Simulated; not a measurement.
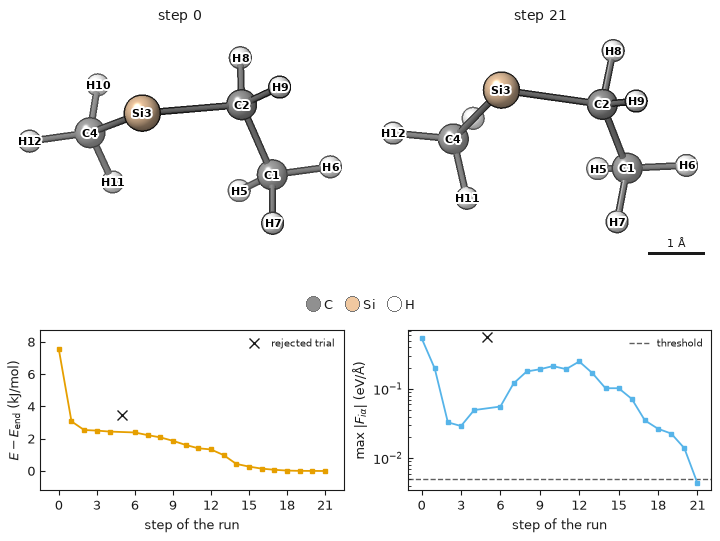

First and last geometry of a relaxation of C3H8Si, with the history of the run. The picture is a ball-and-stick view, seen at a tilt.

The start comes from PBE-D4/def2-SVP.

Computed with RKS PBE0-D4/def2-TZVP. Settings: force threshold 0.005 eV/Å; at most 150 steps.

Read the history and describe the run.

Answer. It converged. The energy falls by 7.55 kJ/mol in 20 accepted moves (21 points after the start). The largest force component goes from 0.55 to 0.0044 eV/Å. The line search rejected the trial step at point 5 of the run, counted from 0. The atom that moves furthest after the best rigid fit is H10 (0.71 Å). By element the largest moves are H 0.71 Å, Si 0.45 Å, C 0.20 Å. Among the contacts that change: C2–Si3 1.939 → 1.902 Å, Si3–C4 1.922 → 1.896 Å, C4–H10 1.115 → 1.097 Å, C1–C2 1.540 → 1.522 Å. Bond angles that change, for instance: Si3–C2–H8 106.5° → 99.7°, C1–C2–Si3 115.8° → 122.4°, Si3–C4–H11 112.1° → 109.5°. Among other motions, groups turn about C2–Si3 by about 35°.

Run time: the PBE0-D4/def2-TZVP relaxation behind this (12 atoms in its input) took 68 s (wall time) on 2 threads (processor not recorded). The program was a development build.
